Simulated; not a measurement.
Run report: Ta$_{3}$Ru, geometry relaxation

- system: Ta$_{3}$Ru (4 atoms in the cell)
- method: DFT PBE, scalar-relativistic, plane waves, PAW, no spin polarisation

The structure was made by a generator, so it may or may not be a known phase.

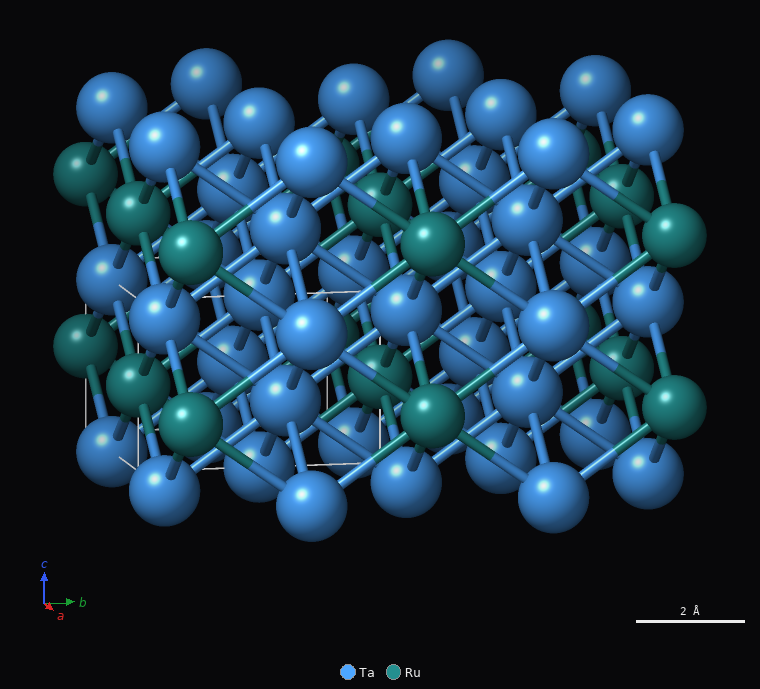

**Figure 1.** The starting structure (ball-and-stick view of the cell of the calculation, repeated 2 × 2 × 2, seen slightly off an axis). Near neighbours in the crystal (not all of them lie inside the picture): Ta has 4 Ru at 2.80 Å and 4 Ta at 2.80 Å; Ta has 8 Ta at 2.80 Å; Ru has 8 Ta at 2.80 Å.

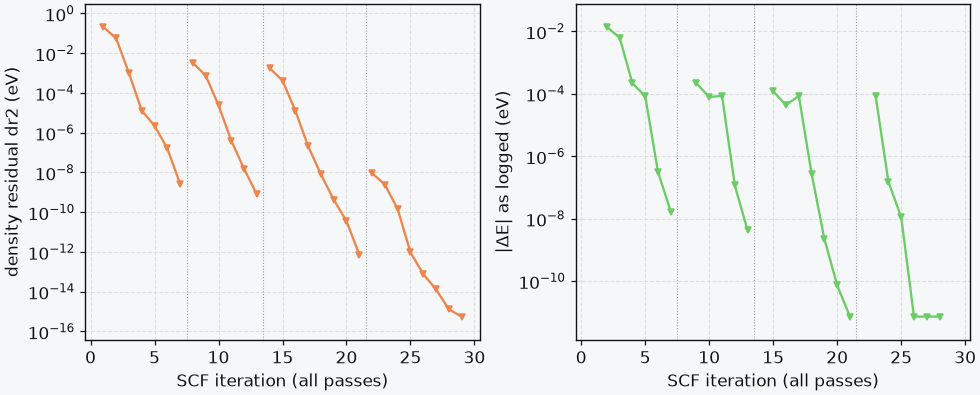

**Figure 2.** Convergence of the self-consistent field: density residual dr2 and size of the energy change against the SCF iteration. The dotted lines part the SCF passes of the relaxation: geometry steps, rejected trials and re-solves on a re-selected basis. The passes take 7, 6, 8 and 8 iterations.

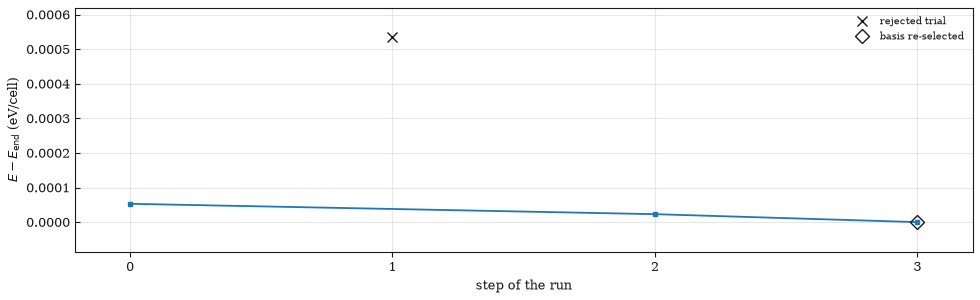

**Figure 3.** Progress of the relaxation, step by step (the first geometry is step 0 here and step 1 in the log). Over 2 geometry steps the energy falls by next to nothing (0.0 meV per cell of the calculation). All forces vanish by symmetry, so only the cell relaxes. Pressure: 0.21 GPa at the start and 0.00 GPa at the end. The line search rejected the trial step at point 1 (counted from 0) and went back. No atom moves by more than 0.005 Å relative to the cell. A last SCF at the same geometry on a re-selected plane-wave basis shifts the energy by next to nothing (0.0 meV per cell of the calculation).

The input that produced these results follows, with the program's output.

Input:
```yaml
crystal:
  lattice:
    - [4.5827853187, 0.0, 0.0]
    - [0.0, 4.5827853187, 0.0]
    - [0.0, 0.0, 3.2273653295]
  atoms:
    - { symbol: Ta, position: [0.0, 0.5, 0.0] }
    - { symbol: Ta, position: [0.5, 0.5, 0.5] }
    - { symbol: Ta, position: [0.5, 0.0, 0.0] }
    - { symbol: Ru, position: [0.0, 0.0, 0.5] }
basis:
  ecutwfc: 420
kpoints:
  mp_grid: { grid: [10, 10, 14] }
hamiltonian:
  xc: pbe
scf:
  occupations: { method: fermi_dirac, width: 0.15 }
output:
  forces: true
  stress: true
  eigenvalues: true
relax:
  adjacent_minimum: "off"
  f_tol: 0.001
  max_steps: 60
  cell: { stress_tol: 0.01 }
```

Command:
```bash
dft run input.yaml --threads 1 --pin off --max-ram 2560MiB --backend cpu --events-out ev --progress --plain --runs-dir out
```

Log:
```
band count auto-derived: 34 (N_el = 55.0; filled up to band 28; 33 by the electrons, moments and atoms)
Engine: dft, x86_64-unknown-linux-gnu
Pseudopotentials: kind: paw
Pseudopotential: Ta, paw, valence charge 13, recommended cutoff 420 eV (normal), Ta.paw
Pseudopotential: Ru, paw, valence charge 16, recommended cutoff 420 eV (normal), Ru.paw
Functional definition: PBE
  parameter kappa = 0.804
  parameter beta = 0.06672455060314922
  exchange = pbe_x(kappa = kappa, mu = beta*pi^2/3)
  correlation = pbe_c(beta = beta)
Crystal: 4 atoms, lattice volume = 67.781 Å³
Basis set: ecut = 420 eV, 1347 PW (Γ), exchange–correlation on 64×64×48 points (8 copies of the dense FFT grid, shifted against one another)
Bands: 34, of which v1, the nominal top of the filled ones, is band 28 counted from 1 (27 counted from 0)
Symmetry: 16 space group operations
Space group: P4/mmm (ITA 123), of the structure as read, at distance tolerance 4.1e-5 Å
k-points: 168 of 1400
Non-local potential: Ta, projectors of the file, l = 0: 3, l = 1: 2, l = 2: 2, l = 3: 1
Non-local potential: Ru, projectors of the file, l = 0: 3, l = 1: 2, l = 2: 2, l = 3: 1
PAW form: soft (Blöchl's): semilocal exchange-correlation on the pseudo side does not see the compensation charge
PAW one-centre angular grid: Ta, 590 points (default); XC on 64 Gauss nodes
PAW one-centre angular grid: Ru, 590 points (default); XC on 64 Gauss nodes
Initial density: superposition of atomic densities (neutral atoms: chi_scale 0, normalization atom), corrected by the library's trained network
Initial wavefunctions: pseudopotential atomic-orbital guess
Functional: x = pbe(κ = 0.804, μ = 0.2195149727645171), c = pbe(β = 0.06672455060314922)
SCF iter   1: F=—  HF=-35676.528345 eV  |F-HF|=—  |Δ(HF+E_count)|=         —  Δρ=1.12e-2  dr2=2.11e-1  ethr=1.77e-3  ⟨swp⟩=4.6  Hψ=19457  notcnv=0
preconditioner: auto → Kerker (q_TF=auto, 2.635 Å⁻¹)  [metal: Δε(μ)=0.029 eV  Ē_g=4.745 eV  σ=0.150 eV  W_gap=0.05  n_scr=18 (ndim 8)  ℏωp=21.6 eV  f_vac=0.000  D(μ)=2.15/eV (n_scr^D=18)]
SCF iter   2: F=—  HF=-35676.514432 eV  |F-HF|=—  |Δ(HF+E_count)|=   1.39e-2  Δρ=5.32e-3  dr2=5.58e-2  ethr=3.83e-4  ⟨swp⟩=1.0  Hψ=7056  notcnv=0
SCF iter   3: F=—  HF=-35676.508136 eV  |F-HF|=—  |Δ(HF+E_count)|=   6.30e-3  Δρ=8.20e-4  dr2=1.00e-3  ethr=1.01e-4  ⟨swp⟩=1.2  Hψ=5760  notcnv=0
SCF iter   4: F=—  HF=-35676.507917 eV  |F-HF|=—  |Δ(HF+E_count)|=   2.18e-4  Δρ=1.45e-4  dr2=1.31e-5  ethr=1.82e-6  ⟨swp⟩=2.0  Hψ=7835  notcnv=0
SCF iter   5: F=—  HF=-35676.508001 eV  |F-HF|=—  |Δ(HF+E_count)|=   8.34e-5  Δρ=4.24e-5  dr2=2.23e-6  ethr=2.39e-8  ⟨swp⟩=2.0  Hψ=10066  notcnv=0
SCF iter   6: F=—  HF=-35676.508000 eV  |F-HF|=—  |Δ(HF+E_count)|=   3.11e-7  Δρ=1.33e-5  dr2=1.62e-7  ethr=4.06e-9  ⟨swp⟩=2.0  Hψ=6707  notcnv=0
SCF iter   7: F=-35676.508000 eV  HF=-35676.508000 eV  |F-HF|=1.33e-9  |Δ(HF+E_count)|=   1.67e-8  Δρ=1.80e-6  dr2=2.63e-9  ethr=1.82e-10  ⟨swp⟩=4.9  Hψ=19481  notcnv=0
SCF 1 converged in 7 iterations: F = -35676.508000 eV  dr2 = 2.63e-9
  greatest PAW one-centre occupation: 1.000 electrons in one spin orbital (limit 2), on the Ta atom at site 1 (counted from 0), in its partial waves of l = 0
relax step   1: F+E_penalty+E_count = -35676.50800044 eV  Δ(F+E_penalty+E_count) = +0.000e0 eV  max|allowed force component| = 1.373e-28 eV/Å  Δτ_max = 0.0000 Å  P = +0.213 GPa  Ω = 67.781 Å³  (7 SCF iters, dr2 threshold 1.00e-7 eV, accepted)
Crystal: 4 atoms, lattice volume = 68.036 Å³
Initial density: handed on by an earlier stage of this run
Initial wavefunctions: those handed on with the density
iter 1 solved again at ethr=5.79e-6 eV; its pass at ethr=3.10e-3 eV (dr2=3.19e-3 eV) is discarded
SCF iter   1: F=—  HF=-35676.507728 eV  |F-HF|=—  |Δ(HF+E_count)|=         —  Δρ=1.38e-3  dr2=3.23e-3  ethr=5.79e-6  ⟨swp⟩=2.6  Hψ=26424  notcnv=0
preconditioner: auto → Kerker (q_TF=auto, 2.633 Å⁻¹)  [metal: Δε(μ)=0.003 eV  Ē_g=4.749 eV  σ=0.150 eV  W_gap=0.01  n_scr=18 (ndim 8)  ℏωp=21.6 eV  f_vac=0.000  D(μ)=2.30/eV (n_scr^D=18)]
SCF iter   2: F=—  HF=-35676.507511 eV  |F-HF|=—  |Δ(HF+E_count)|=   2.17e-4  Δρ=6.12e-4  dr2=7.57e-4  ethr=5.79e-6  ⟨swp⟩=1.0  Hψ=5712  notcnv=0
SCF iter   3: F=—  HF=-35676.507432 eV  |F-HF|=—  |Δ(HF+E_count)|=   7.89e-5  Δρ=1.10e-4  dr2=2.40e-5  ethr=1.38e-6  ⟨swp⟩=1.1  Hψ=5733  notcnv=0
SCF iter   4: F=—  HF=-35676.507518 eV  |F-HF|=—  |Δ(HF+E_count)|=   8.60e-5  Δρ=2.32e-5  dr2=3.95e-7  ethr=4.36e-8  ⟨swp⟩=1.4  Hψ=5802  notcnv=0
iter 5 did not close the SCF: its close was put off for the readings that it lacked (scf_convergence_deferred on its scf_iter line)
SCF iter   5: F=-35676.507518 eV  HF=-35676.507518 eV  |F-HF|=8.01e-9  |Δ(HF+E_count)|=   1.16e-7  Δρ=4.87e-6  dr2=1.49e-8  ethr=7.18e-10  ⟨swp⟩=2.0  Hψ=10336  notcnv=0
SCF iter   6: F=-35676.507518 eV  HF=-35676.507518 eV  |F-HF|=3.57e-10  |Δ(HF+E_count)|=   4.18e-9  Δρ=1.03e-6  dr2=7.88e-10  ethr=2.71e-11  ⟨swp⟩=2.1  Hψ=17572  notcnv=0
SCF 2 converged in 6 iterations: F = -35676.507518 eV  dr2 = 7.88e-10
relax step   2: F+E_penalty+E_count = -35676.50751802 eV  Δ(F+E_penalty+E_count) = +4.824e-4 eV  max|allowed force component| = 7.573e-29 eV/Å  Δτ_max = 0.0000 Å  P = -0.621 GPa  Ω = 68.036 Å³  energy of the carried Pulay correction = -9.898e-5 eV  (6 SCF iters, dr2 threshold 1.63e-7 eV, rejected (line search))
Crystal: 4 atoms, lattice volume = 67.845 Å³
iter 1 solved again at ethr=3.26e-6 eV; its pass at ethr=3.10e-3 eV (dr2=1.79e-3 eV) is discarded
SCF iter   1: F=—  HF=-35676.508108 eV  |F-HF|=—  |Δ(HF+E_count)|=         —  Δρ=1.02e-3  dr2=1.78e-3  ethr=3.26e-6  ⟨swp⟩=2.7  Hψ=26233  notcnv=0
preconditioner: auto → Kerker (q_TF=auto, 2.635 Å⁻¹)  [metal: Δε(μ)=0.006 eV  Ē_g=4.760 eV  σ=0.150 eV  W_gap=0.01  n_scr=18 (ndim 8)  ℏωp=21.6 eV  f_vac=0.000  D(μ)=2.26/eV (n_scr^D=18)]
SCF iter   2: F=—  HF=-35676.507987 eV  |F-HF|=—  |Δ(HF+E_count)|=   1.20e-4  Δρ=4.55e-4  dr2=4.18e-4  ethr=3.24e-6  ⟨swp⟩=1.0  Hψ=5713  notcnv=0
SCF iter   3: F=—  HF=-35676.507944 eV  |F-HF|=—  |Δ(HF+E_count)|=   4.37e-5  Δρ=8.14e-5  dr2=1.30e-5  ethr=7.59e-7  ⟨swp⟩=1.1  Hψ=5736  notcnv=0
SCF iter   4: F=—  HF=-35676.508030 eV  |F-HF|=—  |Δ(HF+E_count)|=   8.64e-5  Δρ=1.70e-5  dr2=2.13e-7  ethr=2.36e-8  ⟨swp⟩=1.4  Hψ=5839  notcnv=0
SCF iter   5: F=—  HF=-35676.508030 eV  |F-HF|=—  |Δ(HF+E_count)|=   2.76e-7  Δρ=3.59e-6  dr2=8.09e-9  ethr=3.87e-10  ⟨swp⟩=2.0  Hψ=10332  notcnv=0
SCF iter   6: F=—  HF=-35676.508030 eV  |F-HF|=—  |Δ(HF+E_count)|=   2.26e-9  Δρ=7.53e-7  dr2=4.29e-10  ethr=1.47e-11  ⟨swp⟩=2.0  Hψ=7582  notcnv=0
SCF iter   7: F=—  HF=-35676.508030 eV  |F-HF|=—  |Δ(HF+E_count)|=  7.28e-11  Δρ=2.05e-7  dr2=3.59e-11  ethr=1.00e-12  ⟨swp⟩=2.5  Hψ=9186  notcnv=0
SCF iter   8: F=-35676.508030 eV  HF=-35676.508030 eV  |F-HF|=1.46e-11  |Δ(HF+E_count)|=  7.28e-12  Δρ=3.22e-8  dr2=7.41e-13  ethr=1.00e-12  ⟨swp⟩=4.4  Hψ=23689  notcnv=0
the search or the solves at the SCF's close seem to have found levels that the self-consistency loop had missed (the run counts 1). By its estimate they hold 4.45e-10 electrons. The energies and the density leave them out; if the run goes on with those levels, later outputs use occupations computed again with them
SCF 3 converged in 8 iterations: F = -35676.508030 eV  dr2 = 7.41e-13
relax step   3: F+E_penalty+E_count = -35676.50802967 eV  Δ(F+E_penalty+E_count) = -2.923e-5 eV  max|allowed force component| = 2.968e-28 eV/Å  Δτ_max = 0.0000 Å  P = +0.002 GPa  Ω = 67.845 Å³  energy of the carried Pulay correction = -2.480e-5 eV  (8 SCF iters, accepted)
Initial wavefunctions: pseudopotential atomic-orbital guess (no wavefunctions were taken with the density)
iter 1 solved again at ethr=8.84e-8 eV; its pass at ethr=3.10e-3 eV (dr2=4.86e-5 eV) is discarded
SCF iter   1: F=—  HF=-35676.507965 eV  |F-HF|=—  |Δ(HF+E_count)|=         —  Δρ=2.28e-5  dr2=9.23e-9  ethr=8.84e-8  ⟨swp⟩=3.5  Hψ=36442  notcnv=0
eigensolver tolerance schedule: the retry pair's looser diagonalisation over-reported the residual by 5264.35 of it (diagonalisation noise at 0.18 of the residual, at the tolerance the schedule requests for it); recorded, not acted on — ethr = c·dr2/N_el stays at c = 1.0e-1
preconditioner: auto → Kerker (q_TF=auto, 2.635 Å⁻¹)  [metal: Δε(μ)=0.002 eV  Ē_g=4.761 eV  σ=0.150 eV  W_gap=0.00  n_scr=18 (ndim 8)  ℏωp=21.6 eV  f_vac=0.000  D(μ)=2.27/eV (n_scr^D=18)]
SCF iter   2: F=—  HF=-35676.508053 eV  |F-HF|=—  |Δ(HF+E_count)|=   8.75e-5  Δρ=1.16e-5  dr2=2.45e-9  ethr=1.68e-11  ⟨swp⟩=2.9  Hψ=12271  notcnv=0
SCF iter   3: F=—  HF=-35676.508053 eV  |F-HF|=—  |Δ(HF+E_count)|=   1.54e-7  Δρ=3.01e-6  dr2=1.43e-10  ethr=4.45e-12  ⟨swp⟩=1.0  Hψ=5712  notcnv=0
iter 4 did not close the SCF: its close was put off for the readings that it lacked (scf_convergence_deferred on its scf_iter line)
SCF iter   4: F=-35676.508053 eV  HF=-35676.508053 eV  |F-HF|=0.00e0  |Δ(HF+E_count)|=   1.12e-8  Δρ=5.89e-8  dr2=9.44e-13  ethr=1.00e-12  ⟨swp⟩=1.0  Hψ=5712  notcnv=0
iter 5 did not close the SCF: its close was put off for the readings that it lacked (scf_convergence_deferred on its scf_iter line)
SCF iter   5: F=-35676.508053 eV  HF=-35676.508053 eV  |F-HF|=0.00e0  |Δ(HF+E_count)|=  7.28e-12  Δρ=1.29e-8  dr2=7.70e-14  ethr=1.00e-12  ⟨swp⟩=1.0  Hψ=5712  notcnv=0
iter 6 did not close the SCF: its close was put off for the readings that it lacked (scf_convergence_deferred on its scf_iter line)
SCF iter   6: F=-35676.508053 eV  HF=-35676.508053 eV  |F-HF|=7.28e-12  |Δ(HF+E_count)|=  7.28e-12  Δρ=4.62e-9  dr2=1.29e-14  ethr=1.00e-12  ⟨swp⟩=1.0  Hψ=5712  notcnv=0
iter 7 did not close the SCF: its close was put off for the readings that it lacked (scf_convergence_deferred on its scf_iter line)
SCF iter   7: F=-35676.508053 eV  HF=-35676.508053 eV  |F-HF|=7.28e-12  |Δ(HF+E_count)|=  7.28e-12  Δρ=1.48e-9  dr2=1.30e-15  ethr=1.00e-12  ⟨swp⟩=1.0  Hψ=5712  notcnv=0
SCF iter   8: F=-35676.508053 eV  HF=-35676.508053 eV  |F-HF|=0.00e0  |Δ(HF+E_count)|=    0.00e0  Δρ=9.01e-10  dr2=5.58e-16  ethr=1.00e-12  ⟨swp⟩=2.0  Hψ=16280  notcnv=0
SCF 4 converged in 8 iterations: F = -35676.508053 eV  dr2 = 5.58e-16
relax step   4: F+E_penalty+E_count = -35676.50805283 eV  Δ(F+E_penalty+E_count) = -2.316e-5 eV  max|allowed force component| = 3.033e-28 eV/Å  Δτ_max = 0.0000 Å  P = +0.002 GPa  Ω = 67.845 Å³  stress off target by 8.89e-3 GPa  SCF on the basis re-selected at this cell (its energy is not comparable with the rows above)  (8 SCF iters)
basis re-selected at this cell: Δ(F+E_penalty+E_count) = -2.316e-5 eV, ΔP = +0.000 GPa vs the last step (what re-selecting the basis moved, of the pressure what is left beyond the Pulay correction that the steps carried, after the strain that the cell walked since its last selection, with what the two solves' SCF thresholds leave and, on support functions, any second-order correction that the steps lacked; it is no measure of the basis error at this ecutwfc). This SCF's stress stands 8.89e-3 GPa from its target on what of the cell is left free (relax.cell.stress_tol is 1.00e-2 GPa) and its largest allowed force component is 3.03e-28 eV/Å (relax.f_tol is 1.00e-3 eV/Å): within both
SCF converged after 8 iterations
Free energy (F): -35676.508053 eV
Harris-Foulkes:  -35676.508053 eV  (|F-HF|=0.00e0)
Internal energy: -35676.328714 eV  (E = F + TS)
E sigma→0 (E₀):  -35676.418383 eV
Entropy (-TS):   -0.179339 eV (-44.835 meV/atom)
Fermi energy:    19.812603 eV
--- Per-component energies (eV) ---
  E_band       = -390.444204
  E_kinetic    = 1611.380818
  E_local      = -3086.981460  (includes V_loc(G=0)·N_el)
  E_nonlocal   = 386.995170
  E_hartree    = 1055.255641
  E_xc         = -846.162522
  E_vxc        = -851.639698  (∫ρ·V_xc dr)
  E_paw        = -28650.693465  (= ΣΔE_a)
  E_vpaw       = -560.710590  (= ΣTr[D̂ρ^β])
  E_aug_tail   = 0.000274  (compensation charges beyond the density's cutoff)
  E_ewald      = -6146.123170
  E_smearing   = -0.179339  (= −TS)
  E_closure    = 0.000000  (closes the sum)
  Σ components = -35676.508053   (vs F -35676.508053, Δ=0.00e0)
--- Forces (eV/Å), atoms counted from 1 ---
  atom   1  Ta     0.00000000     0.00000000     0.00000000
  atom   2  Ta    -0.00000000    -0.00000000     0.00000000
  atom   3  Ta     0.00000000    -0.00000000    -0.00000000
  atom   4  Ru    -0.00000000     0.00000000     0.00000000
  max |Σ_I F_I| component: 5.98e-28 eV/Å
--- Stress (GPa, compression-positive) ---
       -0.000735      -0.000000      -0.000000
       -0.000000      -0.000735      -0.000000
       -0.000000      -0.000000       0.008890
  P = ⅓ Tr σ = 0.0025 GPa (0.025 kbar)
--- Band table (eV; the first three rows and the last of 168) ---
  k-point 0: bands = ["-52.9793", "-47.8251", "-47.7948", "-47.1125", "-22.9759", "-22.9531", "-22.9531", "-14.7335", "-14.7335", "-14.3585", "-14.3279", "-14.3279", "-14.1774", "-13.4238", "-13.3612", "-13.3612", "11.6319", "14.6626", "14.7625", "15.0757", "15.1897", "16.9090", "16.9090", "18.9903", "19.3985", "19.3985", "20.6835", "20.7772", "21.0474", "21.0474", "22.7028", "23.6921", "24.1895", "24.3504"]
  k-point 1: bands = ["-52.9790", "-47.8241", "-47.7942", "-47.1125", "-22.9800", "-22.9522", "-22.9522", "-14.7211", "-14.7211", "-14.3661", "-14.3267", "-14.3267", "-14.1908", "-13.4450", "-13.3749", "-13.3749", "11.7483", "14.7741", "14.8604", "15.1332", "15.2933", "16.8982", "16.8982", "19.0430", "19.3679", "19.3679", "20.6396", "20.8010", "20.8626", "20.8626", "22.7520", "23.7581", "24.0635", "24.2082"]
  k-point 2: bands = ["-52.9782", "-47.8212", "-47.7928", "-47.1127", "-22.9914", "-22.9499", "-22.9499", "-14.6853", "-14.6853", "-14.3872", "-14.3228", "-14.3228", "-14.2282", "-13.5045", "-13.4146", "-13.4146", "12.0891", "15.0937", "15.1375", "15.3046", "15.5935", "16.8728", "16.8728", "19.2018", "19.2771", "19.2771", "20.4278", "20.4278", "20.4956", "20.8611", "22.8929", "23.6601", "23.6601", "23.7406"]
  k-point 167: bands = ["-52.9734", "-47.7941", "-47.7941", "-47.1138", "-23.0712", "-22.9422", "-22.9422", "-14.8673", "-14.6864", "-14.6864", "-14.4914", "-14.2554", "-14.1403", "-13.4751", "-13.4751", "-13.3538", "14.6308", "14.6308", "14.7287", "14.9761", "16.5535", "17.1361", "17.1361", "17.7544", "19.9539", "20.2091", "20.7147", "21.1042", "21.1042", "21.4830", "22.5882", "22.5882", "23.9900", "24.4646"]
--- Relaxed structure (3 steps of the walk, 2 accepted, 1 SCFs on fresh bases) ---
  F+E_penalty+E_count = -35676.50805283 eV   max|allowed force component| = 3.033e-28 eV/Å   (the final SCF, on the basis selected at the relaxed cell)
  cell:  # Å, volume = 67.8448 Å³
    - [4.58525617501308, 0.0, 0.0]
    - [0.0, 4.58525617501308, 0.0]
    - [0.0, 0.0, 3.226929109116071]
  atoms:
    - { symbol: Ta, position: [-6.361253664106256e-37, 0.5, 0.0] }
    - { symbol: Ta, position: [0.5, 0.5, 0.5000000000000001] }
    - { symbol: Ta, position: [0.5, 8.208069244008073e-38, 0.0] }
    - { symbol: Ru, position: [-6.156051933006054e-38, -8.208069244008073e-38, 0.5000000000000001] }
```

Trajectory as extended XYZ (Å, eV, eV/Å), 4 frames, from step=1 to step=4:
```
4
Lattice="4.5828 0.0000 0.0000 0.0000 4.5828 0.0000 0.0000 0.0000 3.2274" Properties=species:S:1:pos:R:3:forces:R:3 step=1 energy=-35676.50800 pressure_GPa=0.21
Ta    0.0000    2.2914    0.0000    0.0000   0.0000   0.0000
Ta    2.2914    2.2914    1.6137    0.0000   0.0000   0.0000
Ta    2.2914    0.0000    0.0000    0.0000   0.0000   0.0000
Ru    0.0000    0.0000    1.6137    0.0000   0.0000   0.0000
4
Lattice="4.5918 0.0000 0.0000 0.0000 4.5918 0.0000 0.0000 0.0000 3.2267" Properties=species:S:1:pos:R:3:forces:R:3 step=2 energy=-35676.50752 pressure_GPa=-0.62 accepted=F
Ta    0.0000    2.2959    0.0000    0.0000   0.0000   0.0000
Ta    2.2959    2.2959    1.6134    0.0000   0.0000   0.0000
Ta    2.2959    0.0000    0.0000    0.0000   0.0000   0.0000
Ru    0.0000    0.0000    1.6134    0.0000   0.0000   0.0000
4
Lattice="4.5853 0.0000 0.0000 0.0000 4.5853 0.0000 0.0000 0.0000 3.2269" Properties=species:S:1:pos:R:3:forces:R:3 step=3 energy=-35676.50803 pressure_GPa=0.00
Ta    0.0000    2.2926    0.0000    0.0000   0.0000   0.0000
Ta    2.2926    2.2926    1.6135    0.0000   0.0000   0.0000
Ta    2.2926    0.0000    0.0000    0.0000   0.0000   0.0000
Ru    0.0000    0.0000    1.6135    0.0000   0.0000   0.0000
4
Lattice="4.5853 0.0000 0.0000 0.0000 4.5853 0.0000 0.0000 0.0000 3.2269" Properties=species:S:1:pos:R:3:forces:R:3 step=4 energy=-35676.50805 pressure_GPa=0.00
Ta    0.0000    2.2926    0.0000    0.0000   0.0000   0.0000
Ta    2.2926    2.2926    1.6135    0.0000   0.0000   0.0000
Ta    2.2926    0.0000    0.0000    0.0000   0.0000   0.0000
Ru    0.0000    0.0000    1.6135    0.0000   0.0000   0.0000
```

Summary:

| quantity | value |
| --- | --- |
| outcome | converged |
| space group (tolerance 0.01 Å) | P4/mmm (123) |
| electrons treated | 55 |
| free energy | −35676.5081 eV |
| Fermi energy | 19.813 eV |
| gap on the k-point mesh | none (metallic) |
| pressure | 0.00 GPa |
| final volume | 67.84 Å³ |
| largest force (length of the vector) at the end | under 0.001 eV/Å |
| final cell | a = 4.585 Å, b = 4.585 Å, c = 3.227 Å, α = 90.00°, β = 90.00°, γ = 90.00° |
| hardware | 1 thread of Intel Xeon @ 2.70GHz, 189 GiB of memory available, shared host |
| wall time | 65 s |
| peak memory | 0.59 GiB |

Remarks:

Spin–orbit coupling is left out, which matters for Ta.
